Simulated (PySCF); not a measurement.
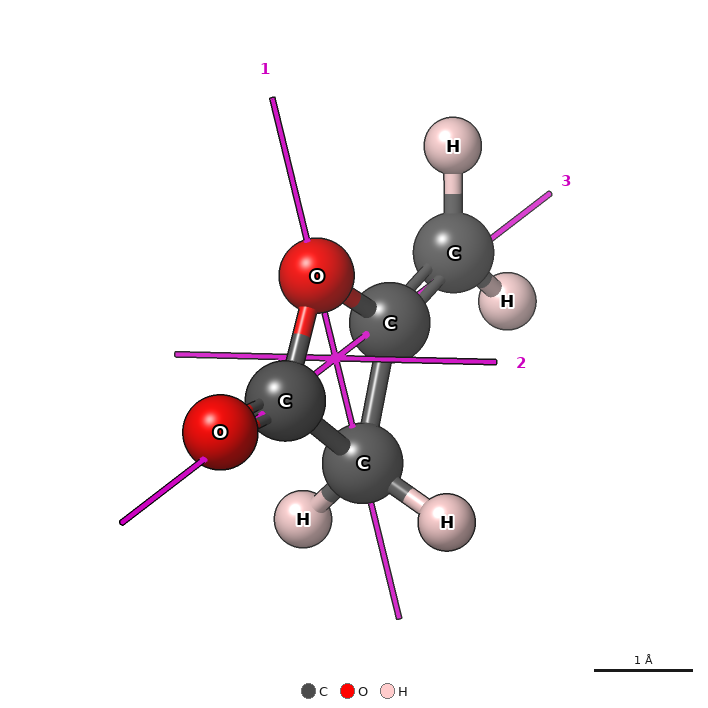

The three principal axes of inertia are drawn and numbered. Distant atoms are faded towards the background colour. Computed geometry: PBE0-D3(BJ)/def2-SVP optimisation. No frequency run is at hand to confirm it as a minimum. Masses are those of the most abundant isotopes; constants are for the rigid equilibrium geometry.

> Which line is the a axis (least moment of inertia), which b and which c?

a is line 3, b is line 1, c is line 2; the moments are 41.1, 180, 218 u Å².

> What kind of rotor is it, and what are its rotational constants in GHz?

An asymmetric top (Cs): A = 12.3, B = 2.80, C = 2.32 GHz. Ray's parameter κ is −0.90, close to the prolate limit.

The PBE0-D3(BJ)/def2-SVP geometry optimisation behind this (10 atoms in its input) took 18 s (wall time) on one thread (processor not recorded).
